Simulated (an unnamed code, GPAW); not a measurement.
## Ballistic transport through methylbenzenedithiol between two Pd chains, from relaxation to T(E)

How well does methylbenzenedithiol between two Pd chains conduct once its atoms have relaxed, and how much do cheaper levels lose?

Program: GPAW 26.7.0 and the unnamed code. Level of theory: unnamed-code plane waves; relaxation of the junction with the lead ends held; PAW set soft_1, in the first sound run; inputs show where later runs differ. Results are calculated unless marked as measured.

## 1. Starting point

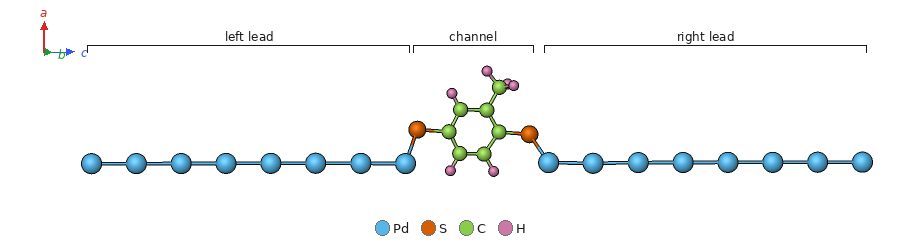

The cell as given, from the side, with the c axis across the page (palladium blue, sulfur orange, carbon green, hydrogen pink).

The cell holds 31 atoms: 16 Pd, 2 S, 7 C and 6 H. Cell: a = 16.615 Å, b = 11.420 Å, c = 45.495 Å, α = 90.0°, β = 90.0°, γ = 90.0°. Regions: left lead, 8 atoms (8 Pd); channel, 15 atoms (2 S, 7 C and 6 H); right lead, 8 atoms (8 Pd). Vacuum lies along a and b. The structure is stacked along c, and the current runs across the ab planes.

## 2. Relaxation

Transmission follows bond lengths closely, so the atoms between the held lead ends are relaxed first, from a slightly shaken start that lets symmetry break.

Input file input.yaml:

```yaml
crystal:
  lattice:
    - [16.6150897478, 0.0, 0.0]
    - [0.0, 11.4200692304, 0.0]
    - [0.0, 0.0, 45.4945122341]
  atoms:
    - { symbol: Pd, position: [0.5, 0.5, 0.0274758413] }
    - { symbol: Pd, position: [0.5, 0.5, 0.082427524] }
    - { symbol: Pd, position: [0.5, 0.5, 0.1373792067] }
    - { symbol: Pd, position: [0.5, 0.5, 0.1923308894] }
    - { symbol: Pd, position: [0.5, 0.5, 0.2472825721] }
    - { symbol: Pd, position: [0.5, 0.5, 0.3022342547] }
    - { symbol: Pd, position: [0.4992862489, 0.5006932923, 0.3575862901] }
    - { symbol: Pd, position: [0.4982446803, 0.5020166189, 0.4123058106] }
    - { symbol: S, position: [0.6096323547, 0.3854375993, 0.4312711573] }
    - { symbol: C, position: [0.6024870447, 0.3821471468, 0.470326997] }
    - { symbol: H, position: [0.4731499545, 0.3743076107, 0.4722770601] }
    - { symbol: H, position: [0.729860248, 0.3794521349, 0.4739286897] }
    - { symbol: C, position: [0.5300845927, 0.3708154864, 0.4838703225] }
    - { symbol: C, position: [0.6756733413, 0.3751992247, 0.4847695495] }
    - { symbol: C, position: [0.5278546397, 0.3624892366, 0.5139742838] }
    - { symbol: C, position: [0.6737097349, 0.3707728277, 0.5171087277] }
    - { symbol: H, position: [0.8033029139, 0.368271403, 0.5174409415] }
    - { symbol: H, position: [0.470391792, 0.3638777538, 0.5257146666] }
    - { symbol: C, position: [0.6009334639, 0.3653621102, 0.5322402333] }
    - { symbol: C, position: [0.7494224471, 0.3603260128, 0.5329213796] }
    - { symbol: H, position: [0.7598614229, 0.2835082218, 0.5458965589] }
    - { symbol: H, position: [0.7555345981, 0.4378349438, 0.547400554] }
    - { symbol: S, position: [0.5932547859, 0.3577512726, 0.5698908917] }
    - { symbol: Pd, position: [0.5003270269, 0.498298861, 0.5878756077] }
    - { symbol: Pd, position: [0.4979880403, 0.4998777039, 0.6423288916] }
    - { symbol: Pd, position: [0.5, 0.5, 0.6977657453] }
    - { symbol: Pd, position: [0.5, 0.5, 0.7527174279] }
    - { symbol: Pd, position: [0.5, 0.5, 0.8076691106] }
    - { symbol: Pd, position: [0.5, 0.5, 0.8626207933] }
    - { symbol: Pd, position: [0.5, 0.5, 0.917572476] }
    - { symbol: Pd, position: [0.5, 0.5, 0.9725241587] }
kpoints:
  mp_grid: { grid: [1, 1, 2] }
hamiltonian:
  xc: pbe
  pseudopotentials: { kind: paw, paw: { folder: soft_1 } }
scf:
  occupations: { method: fermi_dirac, width: 0.1 }
relax:
  f_tol: 0.03
  max_steps: 80
  constraints: [{ sites: [0, 1, 2, 3, 4, 5, 25, 26, 27, 28, 29, 30] }]
```

Launch:

```
$ dft run input.yaml --threads 4 --pin off --max-ram 8192MiB --backend cpu --events-out ev --progress --plain --runs-dir out
```

Numbers of over 12 decimals in the logs are rounded to 6 here.

Log:

```text
projector tables: rebuilt, as memory chose (as under --projector-tables rebuilt)
Engine: dft, aarch64-unknown-linux-gnu
Pseudopotentials: kind: paw
Pseudopotential: Pd, paw, valence charge 18, recommended cutoff 420 eV (normal), soft_1/Pd.paw
Pseudopotential: S, paw, valence charge 6, recommended cutoff 420 eV (normal), soft_1/S.paw
Pseudopotential: C, paw, valence charge 4, recommended cutoff 420 eV (normal), soft_1/C.paw
Pseudopotential: H, paw, valence charge 1, recommended cutoff 420 eV (normal), soft_1/H.paw
Functional definition: PBE
  parameter kappa = 0.804
  parameter beta = 0.066725
  exchange = pbe_x(kappa = kappa, mu = beta*pi^2/3)
  correlation = pbe_c(beta = beta)
Crystal: 31 atoms, lattice volume = 8632.378 Å³
Basis set: ecut = 420 eV, 168693 PW (Γ), exchange–correlation on 240×160×640 points (8 copies of the dense FFT grid, shifted against one another)
Bands: 201, of which v1, the nominal top of the filled ones, is band 167 counted from 1 (166 counted from 0)
Symmetry: 1 space group operations
Space group: P1 (ITA 1), of the structure as read, at distance tolerance 2.1e-4 Å
k-points: 2
Non-local potential: Pd, projectors of the file, l = 0: 2, l = 1: 2, l = 2: 2, l = 3: 1
Non-local potential: S, projectors of the file, l = 0: 2, l = 1: 2, l = 2: 1
Non-local potential: C, projectors of the file, l = 0: 2, l = 1: 2, l = 2: 1
Non-local potential: H, projectors of the file, l = 0: 2, l = 1: 1
PAW form: soft (Blöchl's): semilocal exchange-correlation on the pseudo side does not see the compensation charge
PAW one-centre angular grid: Pd, 590 points (default); XC on 64 Gauss nodes
PAW one-centre angular grid: S, 110 points (default); XC on 64 Gauss nodes
PAW one-centre angular grid: C, 110 points (default); XC on 64 Gauss nodes
PAW one-centre angular grid: H, 110 points (default); XC on 64 Gauss nodes
Initial density: superposition of atomic densities (neutral atoms: chi_scale 0, normalization atom)
Initial wavefunctions: pseudopotential atomic-orbital guess
Functional: x = pbe(κ = 0.804, μ = 0.219515), c = pbe(β = 0.066725)
SCF iter   1: F=—  HF=-115219.911295 eV  |F-HF|=—  |Δ(HF+E_count)|=         —  Δρ=3.90e-2  dr2=3.21e2  ethr=3.10e-3  ⟨swp⟩=19.0  Hψ=2978  notcnv=0
preconditioner: auto → LDOS  [metal: Δε(μ)=0.036 eV  Ē_g=4.197 eV  σ=0.100 eV  W_gap=0.09  n_scr=570 (ndim 8)  ℏωp=5.5 eV  f_vac=0.873  D(μ)=33.09/eV (n_scr^D=90)  β→1.0]
SCF iter   2: F=—  HF=-115311.152687 eV  |F-HF|=—  |Δ(HF+E_count)|=    9.12e1  Δρ=5.60e-2  dr2=2.11e3  ethr=3.10e-3  ⟨swp⟩=20.0  Hψ=2976  notcnv=0  defer=2  recentre
SCF iter   3: F=—  HF=-115190.002672 eV  |F-HF|=—  |Δ(HF+E_count)|=    1.21e2  Δρ=1.46e-2  dr2=6.28e1  ethr=3.10e-3  ⟨swp⟩=6.5  Hψ=1745  notcnv=0  defer=10
SCF iter   4: F=—  HF=-115184.494418 eV  |F-HF|=—  |Δ(HF+E_count)|=    5.51e0  Δρ=6.38e-3  dr2=6.60e0  ethr=3.10e-3  ⟨swp⟩=4.5  Hψ=757  notcnv=0  defer=15
SCF iter   5: F=—  HF=-115183.263937 eV  |F-HF|=—  |Δ(HF+E_count)|=    1.23e0  Δρ=2.97e-3  dr2=1.89e0  ethr=1.98e-3  ⟨swp⟩=3.5  Hψ=737  notcnv=0  defer=19
SCF iter   6: F=—  HF=-115183.097284 eV  |F-HF|=—  |Δ(HF+E_count)|=   1.67e-1  Δρ=1.80e-3  dr2=8.57e-1  ethr=5.64e-4  ⟨swp⟩=3.0  Hψ=703  notcnv=0  defer=22
SCF iter   7: F=—  HF=-115183.053471 eV  |F-HF|=—  |Δ(HF+E_count)|=   4.38e-2  Δρ=1.04e-3  dr2=2.77e-1  ethr=2.57e-4  ⟨swp⟩=2.0  Hψ=421  notcnv=0  defer=22
SCF iter   8: F=—  HF=-115183.040491 eV  |F-HF|=—  |Δ(HF+E_count)|=   1.30e-2  Δρ=4.00e-4  dr2=2.78e-2  ethr=8.30e-5  ⟨swp⟩=2.5  Hψ=731  notcnv=0  defer=21
SCF iter   9: F=—  HF=-115183.041931 eV  |F-HF|=—  |Δ(HF+E_count)|=   1.44e-3  Δρ=2.10e-4  dr2=9.68e-3  ethr=8.32e-6  ⟨swp⟩=2.0  Hψ=444  notcnv=0  defer=21
SCF iter  10: F=—  HF=-115183.042808 eV  |F-HF|=—  |Δ(HF+E_count)|=   8.77e-4  Δρ=1.05e-4  dr2=2.04e-3  ethr=2.90e-6  ⟨swp⟩=2.0  Hψ=468  notcnv=0  defer=21
SCF iter  11: F=—  HF=-115183.042912 eV  |F-HF|=—  |Δ(HF+E_count)|=   1.04e-4  Δρ=4.86e-5  dr2=4.31e-4  ethr=6.12e-7  ⟨swp⟩=2.0  Hψ=525  notcnv=0  defer=21
SCF iter  12: F=—  HF=-115183.043039 eV  |F-HF|=—  |Δ(HF+E_count)|=   1.27e-4  Δρ=2.28e-5  dr2=7.88e-5  ethr=1.29e-7  ⟨swp⟩=1.5  Hψ=379  notcnv=0  defer=21
SCF iter  13: F=-115183.043073 eV  HF=-115183.043069 eV  |F-HF|=3.96e-6  |Δ(HF+E_count)|=   2.98e-5  Δρ=9.77e-6  dr2=1.78e-5  ethr=6.74e-9  ⟨swp⟩=5.0  Hψ=1349  notcnv=0
SCF 1 converged in 13 iterations: F = -115183.043073 eV  dr2 = 1.78e-5
  greatest PAW one-centre occupation: 1.000 electrons in one spin orbital (limit 2), on the Pd atom at site 23 (counted from 0), in its partial waves of l = 0
relax step   1: F+E_penalty+E_count = -115183.04307296 eV  Δ(F+E_penalty+E_count) = +0.000e0 eV  max|allowed force component| = 4.564e0 eV/Å  Δτ_max = 0.0000 Å  (13 SCF iters, dr2 threshold 2.25e-5 eV, accepted)
Initial density: handed on by an earlier stage of this run
Initial wavefunctions: those handed on with the density
iter 1 solved again at ethr=1.04e-3 eV; its pass at ethr=3.10e-3 eV (dr2=3.47e0 eV) is discarded
SCF iter   1: F=—  HF=-115184.132980 eV  |F-HF|=—  |Δ(HF+E_count)|=         —  Δρ=4.42e-3  dr2=3.46e0  ethr=1.04e-3  ⟨swp⟩=1.0  Hψ=1540  notcnv=0  defer=26
preconditioner: auto → LDOS  [metal: Δε(μ)=0.049 eV  Ē_g=5.192 eV  σ=0.100 eV  W_gap=0.12  n_scr=570 (ndim 8)  ℏωp=5.7 eV  f_vac=0.871  D(μ)=51.92/eV (n_scr^D=164)  β→1.0]
SCF iter   2: F=—  HF=-115183.983348 eV  |F-HF|=—  |Δ(HF+E_count)|=   1.50e-1  Δρ=1.81e-3  dr2=3.86e-1  ethr=1.04e-3  ⟨swp⟩=4.0  Hψ=710  notcnv=0  defer=26
SCF iter   3: F=—  HF=-115183.872463 eV  |F-HF|=—  |Δ(HF+E_count)|=   1.11e-1  Δρ=5.97e-4  dr2=6.09e-2  ethr=1.16e-4  ⟨swp⟩=3.0  Hψ=966  notcnv=0  defer=29
SCF iter   4: F=—  HF=-115183.867931 eV  |F-HF|=—  |Δ(HF+E_count)|=   4.53e-3  Δρ=2.06e-4  dr2=8.33e-3  ethr=1.82e-5  ⟨swp⟩=2.0  Hψ=491  notcnv=0  defer=28
SCF iter   5: F=—  HF=-115183.868734 eV  |F-HF|=—  |Δ(HF+E_count)|=   8.03e-4  Δρ=1.14e-4  dr2=2.54e-3  ethr=2.49e-6  ⟨swp⟩=2.0  Hψ=446  notcnv=0  defer=28
SCF iter   6: F=—  HF=-115183.869167 eV  |F-HF|=—  |Δ(HF+E_count)|=   4.33e-4  Δρ=6.20e-5  dr2=6.07e-4  ethr=7.61e-7  ⟨swp⟩=2.0  Hψ=459  notcnv=0  defer=28
SCF iter   7: F=—  HF=-115183.869213 eV  |F-HF|=—  |Δ(HF+E_count)|=   4.58e-5  Δρ=2.77e-5  dr2=1.35e-4  ethr=1.82e-7  ⟨swp⟩=2.0  Hψ=464  notcnv=0  defer=28
SCF iter   8: F=-115183.869291 eV  HF=-115183.869292 eV  |F-HF|=5.41e-7  |Δ(HF+E_count)|=   7.91e-5  Δρ=1.14e-5  dr2=2.49e-5  ethr=2.99e-8  ⟨swp⟩=3.0  Hψ=1217  notcnv=0
SCF 2 converged in 8 iterations: F = -115183.869291 eV  dr2 = 2.49e-5
[...]
relax step  13: F+E_penalty+E_count = -115184.42822081 eV  Δ(F+E_penalty+E_count) = -3.206e-3 eV  max|allowed force component| = 6.915e-2 eV/Å  Δτ_max = 0.1958 Å  (12 SCF iters, accepted)
relax step  14: F+E_penalty+E_count = -115184.42962273 eV  Δ(F+E_penalty+E_count) = -1.402e-3 eV  max|allowed force component| = 6.547e-2 eV/Å  Δτ_max = 0.0939 Å  (8 SCF iters, dr2 threshold 4.78e-6 eV, accepted)
relax step  15: F+E_penalty+E_count = -115184.43093538 eV  Δ(F+E_penalty+E_count) = -1.313e-3 eV  max|allowed force component| = 3.666e-2 eV/Å  Δτ_max = 0.0982 Å  (8 SCF iters, dr2 threshold 3.84e-6 eV, accepted)
relax step  16: F+E_penalty+E_count = -115184.43160249 eV  Δ(F+E_penalty+E_count) = -6.671e-4 eV  max|allowed force component| = 2.338e-2 eV/Å  Δτ_max = 0.0801 Å  (10 SCF iters, accepted)
relax step  17: F+E_penalty+E_count = -115184.43209182 eV  Δ(F+E_penalty+E_count) = -4.893e-4 eV  max|allowed force component| = 2.230e-2 eV/Å  Δτ_max = 0.0770 Å  (9 SCF iters, accepted)
relax step  18: F+E_penalty+E_count = -115184.43237850 eV  Δ(F+E_penalty+E_count) = -2.867e-4 eV  max|allowed force component| = 2.450e-2 eV/Å  Δτ_max = 0.0630 Å  (9 SCF iters, accepted)
SCF iter   1: F=—  HF=-115184.444868 eV  |F-HF|=—  |Δ(HF+E_count)|=         —  Δρ=9.97e-4  dr2=5.59e-2  ethr=1.78e-4  ⟨swp⟩=3.0  Hψ=890  notcnv=0  defer=24
preconditioner: auto → LDOS  [metal: Δε(μ)=0.034 eV  Ē_g=5.255 eV  σ=0.100 eV  W_gap=0.08  n_scr=570 (ndim 8)  ℏωp=5.7 eV  f_vac=0.871  D(μ)=52.71/eV (n_scr^D=164)  β→1.0]
SCF iter   2: F=—  HF=-115184.437204 eV  |F-HF|=—  |Δ(HF+E_count)|=   7.66e-3  Δρ=3.91e-4  dr2=1.96e-2  ethr=1.67e-5  ⟨swp⟩=3.0  Hψ=832  notcnv=0  defer=24
SCF iter   3: F=—  HF=-115184.432297 eV  |F-HF|=—  |Δ(HF+E_count)|=   4.91e-3  Δρ=8.81e-5  dr2=8.49e-4  ethr=5.87e-6  ⟨swp⟩=3.0  Hψ=657  notcnv=0  defer=24
SCF iter   4: F=—  HF=-115184.432244 eV  |F-HF|=—  |Δ(HF+E_count)|=   5.28e-5  Δρ=3.21e-5  dr2=1.35e-4  ethr=2.54e-7  ⟨swp⟩=3.0  Hψ=712  notcnv=0  defer=24
SCF iter   5: F=—  HF=-115184.432309 eV  |F-HF|=—  |Δ(HF+E_count)|=   6.44e-5  Δρ=1.33e-5  dr2=3.22e-5  ethr=4.05e-8  ⟨swp⟩=2.0  Hψ=576  notcnv=0  defer=24
SCF iter   6: F=—  HF=-115184.432551 eV  |F-HF|=—  |Δ(HF+E_count)|=   2.43e-4  Δρ=9.33e-6  dr2=1.08e-5  ethr=9.64e-9  ⟨swp⟩=2.0  Hψ=502  notcnv=0  defer=24
SCF iter   7: F=—  HF=-115184.432561 eV  |F-HF|=—  |Δ(HF+E_count)|=   9.62e-6  Δρ=3.46e-6  dr2=2.09e-6  ethr=3.25e-9  ⟨swp⟩=2.0  Hψ=475  notcnv=0  defer=24
SCF iter   8: F=—  HF=-115184.432564 eV  |F-HF|=—  |Δ(HF+E_count)|=   2.55e-6  Δρ=1.57e-6  dr2=4.27e-7  ethr=6.27e-10  ⟨swp⟩=2.0  Hψ=480  notcnv=0  defer=24
SCF iter   9: F=—  HF=-115184.432564 eV  |F-HF|=—  |Δ(HF+E_count)|=   8.12e-7  Δρ=8.23e-7  dr2=1.22e-7  ethr=2.99e-11  ⟨swp⟩=4.5  Hψ=1331  notcnv=0
SCF iter  10: F=-115184.432565 eV  HF=-115184.432565 eV  |F-HF|=1.08e-7  |Δ(HF+E_count)|=   2.48e-7  Δρ=4.46e-7  dr2=3.50e-8  ethr=2.99e-11  ⟨swp⟩=4.0  Hψ=1095  notcnv=0
SCF 19 converged in 10 iterations: F = -115184.432565 eV  dr2 = 3.50e-8
relax step  19: F+E_penalty+E_count = -115184.43256482 eV  Δ(F+E_penalty+E_count) = -1.863e-4 eV  max|allowed force component| = 2.042e-2 eV/Å  Δτ_max = 0.0414 Å  (10 SCF iters, accepted)
SCF converged after 10 iterations
Free energy (F): -115184.432565 eV
Harris-Foulkes:  -115184.432565 eV  (|F-HF|=1.08e-7)
Internal energy: -115182.766363 eV  (E = F + TS)
E sigma→0 (E₀):  -115183.599464 eV
Entropy (-TS):   -1.666201 eV (-53.748 meV/atom)
Fermi energy:    -4.305970 eV
--- Per-component energies (eV) ---
  E_band       = -9350.582982
  E_kinetic    = 8112.958689
  E_local      = -139369.408375  (includes V_loc(G=0)·N_el)
  E_nonlocal   = 6209.373866
  E_hartree    = 63020.816187
  E_xc         = -2725.655680
  E_vxc        = -3368.528451  (∫ρ·V_xc dr)
  E_paw        = -62937.049038  (= ΣΔE_a)
  E_vpaw       = -6976.610289  (= ΣTr[D̂ρ^β])
  E_aug_tail   = -0.002620  (compensation charges beyond the density's cutoff)
  E_ewald      = 12506.200608
  E_smearing   = -1.666201  (= −TS)
  E_closure    = 0.000000  (closes the sum)
  Σ components = -115184.432565   (vs F -115184.432565, Δ=0.00e0)
--- Forces (eV/Å), atoms counted from 1 ---
  atom   1  Pd     0.00011779    -0.00015719    -0.00758597
  atom   2  Pd     0.00118547    -0.00068612     0.00939812
  atom   3  Pd     0.00452974    -0.00275508    -0.01762039
  atom   4  Pd     0.01279684    -0.00769001     0.03198100
  atom   5  Pd     0.01722895    -0.00953356     0.09338777
  atom   6  Pd    -0.03803846     0.02253318    -0.15916179
  atom   7  Pd     0.00077539     0.00175172    -0.00169692
  atom   8  Pd    -0.00319669     0.00056064    -0.00055085
  atom   9  S      0.00286539     0.00199988     0.00295691
  atom  10  C     -0.00325093    -0.01482756     0.00062702
  atom  11  H      0.00406373     0.00009451     0.00374580
  atom  12  H     -0.00330394     0.00127059     0.00096638
  atom  13  C      0.00357612     0.00379545    -0.00691880
  atom  14  C      0.00415229     0.00588799    -0.00110491
  atom  15  C     -0.00252656    -0.00237712     0.00740254
  atom  16  C     -0.00322810    -0.00466793    -0.00570309
  atom  17  H     -0.02041743     0.00803549     0.01835982
  atom  18  H      0.00254358    -0.00412049    -0.00261971
  atom  19  C      0.00765125     0.00886462     0.00538075
  atom  20  C      0.01582253    -0.00944265     0.00414979
  atom  21  H      0.00776858     0.01585454    -0.01132105
  atom  22  H     -0.00596231    -0.01708909    -0.00887339
  atom  23  S     -0.00114876     0.00086123    -0.00670283
  atom  24  Pd    -0.00168276    -0.00134350    -0.00012887
  atom  25  Pd     0.00178286     0.00006228    -0.00168908
  atom  26  Pd    -0.03951429     0.02191946     0.16359279
  atom  27  Pd     0.01669606    -0.00837943    -0.09319492
  atom  28  Pd     0.01272272    -0.00704962    -0.03357275
  atom  29  Pd     0.00463865    -0.00260674     0.01860865
  atom  30  Pd     0.00121545    -0.00062363    -0.00962105
  atom  31  Pd     0.00013045    -0.00012741     0.00748997
  max |Σ_I F_I| component: 1.91e-5 eV/Å
--- Relaxed structure (19 steps of the walk, 19 accepted, 0 SCFs on fresh bases) ---
  F+E_penalty+E_count = -115184.43256482 eV   max|allowed force component| = 2.042e-2 eV/Å
  atoms:
    - { symbol: Pd, position: [0.5, 0.5, 0.027476] }
    - { symbol: Pd, position: [0.5, 0.5, 0.082428] }
    - { symbol: Pd, position: [0.5, 0.5, 0.1373792067] }
    - { symbol: Pd, position: [0.5, 0.5, 0.192331] }
    - { symbol: Pd, position: [0.5, 0.5, 0.247283] }
    - { symbol: Pd, position: [0.5, 0.5, 0.302234] }
    - { symbol: Pd, position: [0.551215, 0.457472, 0.352657] }
    - { symbol: Pd, position: [0.494149, 0.504144, 0.404230] }
    - { symbol: S, position: [0.594948, 0.442257, 0.431151] }
    - { symbol: C, position: [0.584721, 0.448954, 0.469042] }
    - { symbol: H, position: [0.463164, 0.517082, 0.473988] }
    - { symbol: H, position: [0.705840, 0.380824, 0.472581] }
    - { symbol: C, position: [0.516934, 0.487214, 0.485507] }
    - { symbol: C, position: [0.653449, 0.410404, 0.485011] }
    - { symbol: C, position: [0.518987, 0.486460, 0.515872] }
    - { symbol: C, position: [0.656963, 0.408899, 0.515377] }
    - { symbol: H, position: [0.777576, 0.340830, 0.514301] }
    - { symbol: H, position: [0.466562, 0.516000, 0.528271] }
    - { symbol: C, position: [0.587879, 0.447882, 0.531792] }
    - { symbol: C, position: [0.732077, 0.367158, 0.530479] }
    - { symbol: H, position: [0.719528, 0.292113, 0.544926] }
    - { symbol: H, position: [0.757829, 0.436012, 0.544532] }
    - { symbol: S, position: [0.596633, 0.443518, 0.569744] }
    - { symbol: Pd, position: [0.493708, 0.505713, 0.595665] }
    - { symbol: Pd, position: [0.551333, 0.460399, 0.647231] }
    - { symbol: Pd, position: [0.5, 0.5, 0.697766] }
    - { symbol: Pd, position: [0.5, 0.5, 0.752717] }
    - { symbol: Pd, position: [0.5, 0.5, 0.807669] }
    - { symbol: Pd, position: [0.5, 0.5, 0.862621] }
    - { symbol: Pd, position: [0.5, 0.5, 0.917572] }
    - { symbol: Pd, position: [0.5, 0.5, 0.972524] }
```

Run time: 22 min. Hardware: 4 threads of Arm Neoverse V2, shared host; peak memory 7.4 GiB.

Step by step:

```
step  energy less that of the first step (eV)  largest force component (eV/Å)
   1                                   0.0000                          4.5645
   2                                  -0.8262                          2.1798
   3                                  -1.0219                          1.1129
   4                                  -1.1228                          0.1484
   5                                  -1.1903                          0.1785
   6                                  -1.2536                          0.1168
   7                                  -1.3181                          0.0965
   8                                  -1.3500                          0.2198
   9                                  -1.3640                          0.1750
  10                                  -1.3703                          0.0982
  11                                  -1.3763                          0.0501
  12                                  -1.3819                          0.0544
  13                                  -1.3851                          0.0691
  14                                  -1.3866                          0.0655
  15                                  -1.3879                          0.0367
  16                                  -1.3885                          0.0234
  17                                  -1.3890                          0.0223
  18                                  -1.3893                          0.0245
  19                                  -1.3895                          0.0204
```

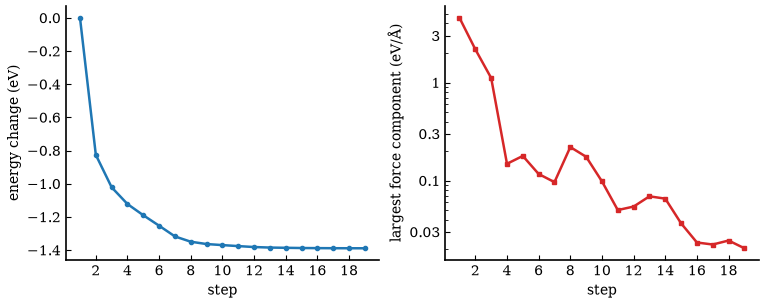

Energy and largest force along the relaxation.

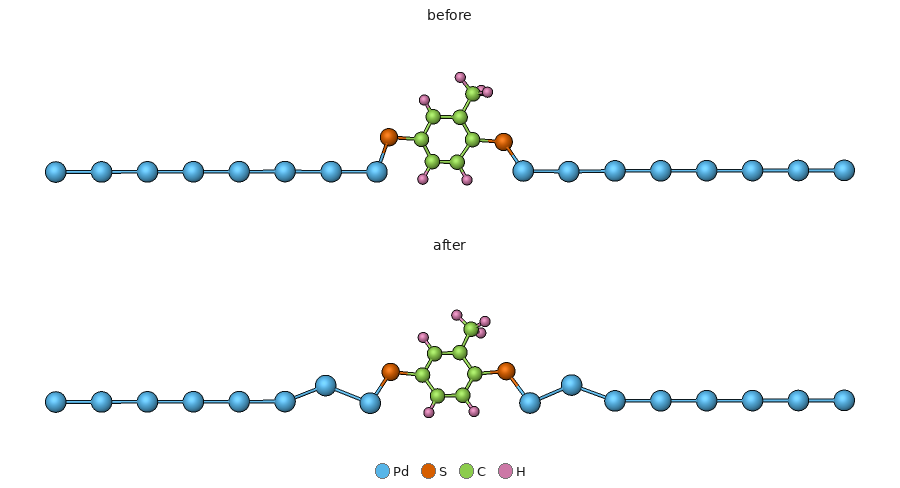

The structure before and after the relaxation, drawn at the same scale.

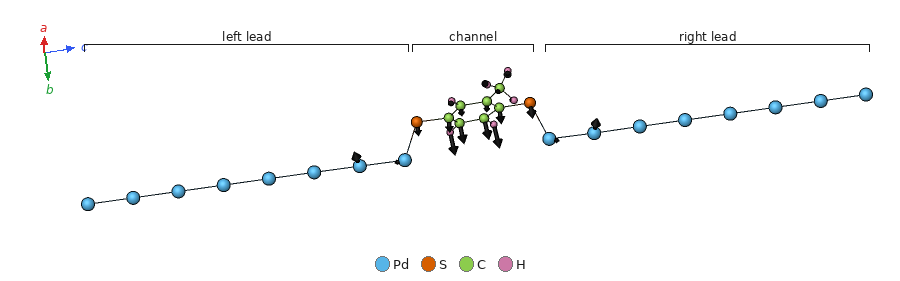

Displacements in the relaxation, scaled; the longest in the cell stands for 1.74 Å.

The atoms that moved most (Å):

```
atom      dx      dy      dz  length
 H18  -0.064   1.737   0.116   1.742
 H11  -0.166   1.630   0.078   1.641
 C15  -0.147   1.416   0.086   1.426
 C13  -0.218   1.329   0.074   1.349
Pd25   0.886  -0.451   0.223   1.019
 Pd7   0.863  -0.494  -0.224   1.019
 S23   0.056   0.979  -0.007   0.981
 C19  -0.217   0.942  -0.020   0.967
```

This step gave:

```yaml
free_energy: -115184.4326 eV
smearing_term_ts: 1.666 eV
symmetry_operations: 1
```

The relaxation lowered the energy of the cell by 1.39 eV.

[end of part 1 of 3]

[Logs are printed without paths, hosts, clocks, repeated set-up lines and the standing remarks that a program may print on its own settings, such as how far it seeks lower states.]

[Hosts, paths, dates, database ids (printed as entryN), source tags and the programs' standing remarks are cut or masked in the printed files.]
